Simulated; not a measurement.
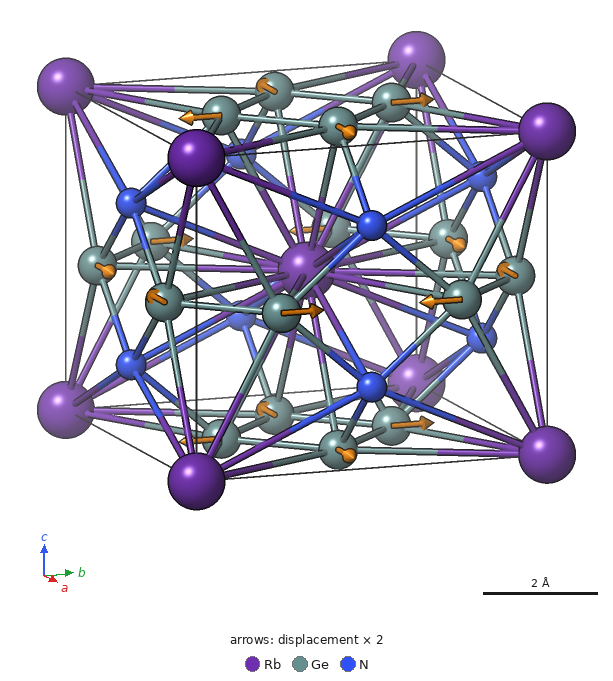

A relaxation of solid RbGe4N2 (a generated structure, set up in I4/mmm) (coarse preliminary run). The starting structure is drawn; orange arrows show the displacements (the part carried along by the change of the cell is left out), 2 times their true length.

A ball-and-stick model of the conventional cell (2 times the calculation's cell), seen slightly off an axis. Lengths and directions refer to the drawn axes.

The calculation used DFT PBE, scalar-relativistic, plane waves, PAW.

Input
```yaml
crystal:
  lattice:
    - [-3.29093142, 3.29093142, 2.9047051]
    - [3.29093142, -3.29093142, 2.9047051]
    - [3.29093142, 3.29093142, -2.9047051]
  atoms:
    - { symbol: Rb, position: [0.0, 0.0, 0.0] }
    - { symbol: Ge, position: [0.7428534, 0.5, 0.2428534] }
    - { symbol: Ge, position: [0.5, 0.7428534, 0.2428534] }
    - { symbol: Ge, position: [0.5, 0.2571466, 0.7571466] }
    - { symbol: Ge, position: [0.2571466, 0.5, 0.7571466] }
    - { symbol: "N", position: [0.25, 0.75, 0.5] }
    - { symbol: "N", position: [0.75, 0.25, 0.5] }
basis:
  ecutwfc: 420
kpoints:
  mp_grid: { grid: [4, 4, 4] }
hamiltonian:
  xc: pbe
scf:
  occupations: { method: gaussian, width: 0.1 }
  lower_state_search: "off"
output:
  forces: true
  stress: true
  eigenvalues: true
relax:
  adjacent_minimum: "off"
  f_tol: 0.04
  max_steps: 70
  cell: { stress_tol: 0.4 }
```

Command:
```bash
dft run input.yaml --threads 1 --pin off --max-ram 2048MiB --backend cpu --events-out ev --progress --plain --runs-dir out
```

Which element moves most?

Germanium: up to 0.41 Å, against 0.00 Å for nitrogen.

What did the optimiser do to the structure, and how much energy did it gain?

The largest moves relative to the cell, 0.41 Å, are those of Ge2, Ge3, Ge4 and Ge5. Ge4 goes along −a. N and Rb stay in place. The drawn cell changes as follows: a = b 6.582 → 7.351 Å (+11.7 %), c 5.809 → 5.616 Å (−3.3 %); the volume changes by +20.6 %. Some distances before and after: Ge2–Ge3 2.261 → 3.101 Å, Rb1–N6 3.597 → 3.934 Å, Rb1–Ge2 3.701 → 3.963 Å, Rb1–Ge2 (another image) 3.315 → 3.562 Å. Near contacts open: Ge2–Ge3 (2.26 → 3.10 Å), Ge2–Ge4 (2.26 → 3.10 Å), Ge3–Ge5 (2.26 → 3.10 Å), Ge4–Ge5 (2.26 → 3.10 Å). Among the angles between lasting bonds that change: Rb1–Ge4–Rb1 122.4° → 104.0°, Rb1–Ge4–N7 159.5° → 171.4°, Rb1–Ge4–Rb1 125.6° → 136.1°. The space group stays I4/mmm (No. 139). After 7 accepted moves (9 points after the start) the energy has fallen by 2.743 eV per cell of the calculation. The largest force component goes from 5 to 0.023 eV/Å. Pressure: 6.45 GPa at the start and 0.16 GPa at the end. The SCF was repeated twice at an unchanged geometry on a basis and grid sized afresh for the cell, which shifted the energy by 74.9 meV per cell of the calculation at most.

The PBE cell relaxation behind this (7 atoms in its input) took 1.8 min of wall time on one thread of Arm Neoverse N1. The host was shared, and the program was a development build.
